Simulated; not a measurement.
# BSiH4 (SMILES [BH][SiH3]): methods side by side

The species is BSiH4 (6 atoms), meant as a doublet with charge 0. SMILES: `[BH][SiH3]`. The shape is that of a GFN2-xTB optimisation.

```tsv
atom	x (Å)	y (Å)	z (Å)
B	0.9385	-0.8301	0.6514
Si	-0.2687	0.3784	-0.1983
H	1.2069	-1.9213	0.9296
H	-1.5115	-0.1384	-0.8202
H	0.3927	1.1027	-1.3009
H	-0.7579	1.4086	0.7384
```

Quantity: the energy change with the B1–H3 bond stretched from 1.158 to 1.447 Å, in eV. The values are calculated.

| level | kind | program | value (eV) | less FCI/STO-3G | CPU time (all runs) |
| --- | --- | --- | --- | --- | --- |
| UHF/STO-3G | Hartree–Fock | unnamed code | 1.04 | +0.31 | 0.5 s |
| U-revPBE/STO-3G | GGA | unnamed code | 0.72 | -0.01 | 7.3 s |
| UPBE/STO-3G | GGA | unnamed code | 0.74 | +0.01 | 6 s |
| U-r2SCAN0/STO-3G | hybrid meta-GGA | unnamed code | 0.89 | +0.16 | 14 s |
| UCAM-B3LYP/STO-3G | range-separated hybrid | unnamed code | 0.86 | +0.13 | 8 s |
| UHSE06/STO-3G | range-separated hybrid | unnamed code | 0.83 | +0.10 | 7.8 s |
| UMP2/STO-3G | perturbation theory | unnamed code | 0.87 | +0.14 | 0.49 s |
| UCCSDTQ/STO-3G | coupled cluster or CI | unnamed code | 0.73 | 0.00 | 89 s |
| FCI/STO-3G | exact in the basis | unnamed code | 0.73 | 0.00 | 16 s |

FCI/STO-3G is exact within its basis and frozen core, so for wave-function methods in that basis the difference is their error; functionals converge differently with the basis, so for them it is only a difference. The first shape isn't each level's own minimum. The values span 0.72 to 1.04 eV. All rows use very small basis sets, so even the best lies far from the true value. Times are those of the runs behind each value, whatever else they computed, on shared processors: orders of magnitude only.

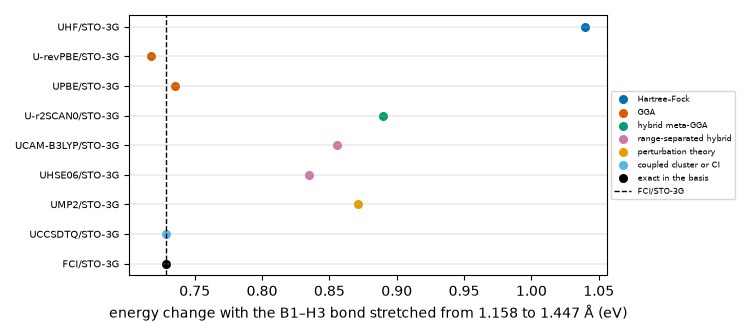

The values of the table, level by level.

Hardware for the timed runs behind this: one thread of Intel Xeon Platinum 8259CL (Skylake/Cascade Lake). The hosts were shared with other jobs. The program was a development build.
